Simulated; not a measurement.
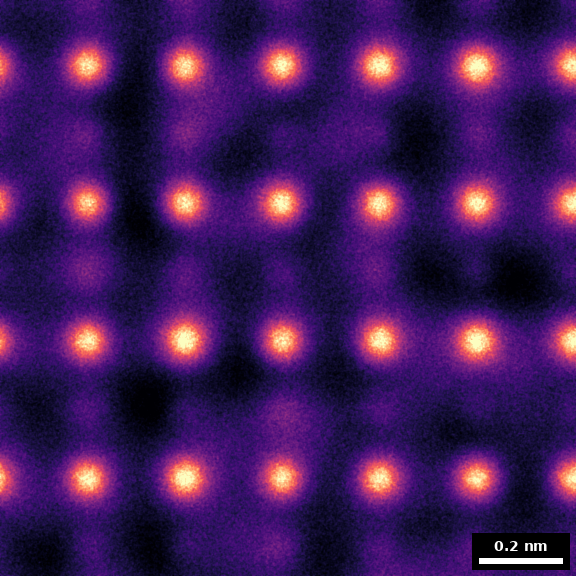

iDPC-like image of AcN (Pm-3m, No. 221). Simulated as the projected potential of neutral atoms (B = 0.3 Å²) blurred by a 0.60 Å probe, the thin-sample limit of integrated differential phase contrast. Shot noise and the speckle of an amorphous layer were added. Model: the input geometry of a calculation; the starting structure was generated, so it need not be a known form of this composition.

```
Ac N
1.0
     3.34268    0.00000    0.00000
     0.00000    3.34268    0.00000
     0.00000    0.00000    3.34268
Ac N
1 1
Direct
  0.00000 0.00000 0.00000
  0.50000 0.50000 0.50000
```

**Which beam direction gives this image, [110], [210], [211] or [001]? (Directions equivalent by symmetry count as one.)**

[110]. The projected cells are 2.36 × 3.34 Å, 90° for [110]; 1.49 × 3.34 Å, 90° for [210]; 1.93 × 2.36 Å, 90° for [211]; 3.34 × 3.34 Å, 90° for [001], and the image repeats as the [110] one does.

Time and hardware: a run of the PBE single point behind this (2 atoms in its input) took 3.9 s on 4 threads (processor not recorded). The program was a development build.
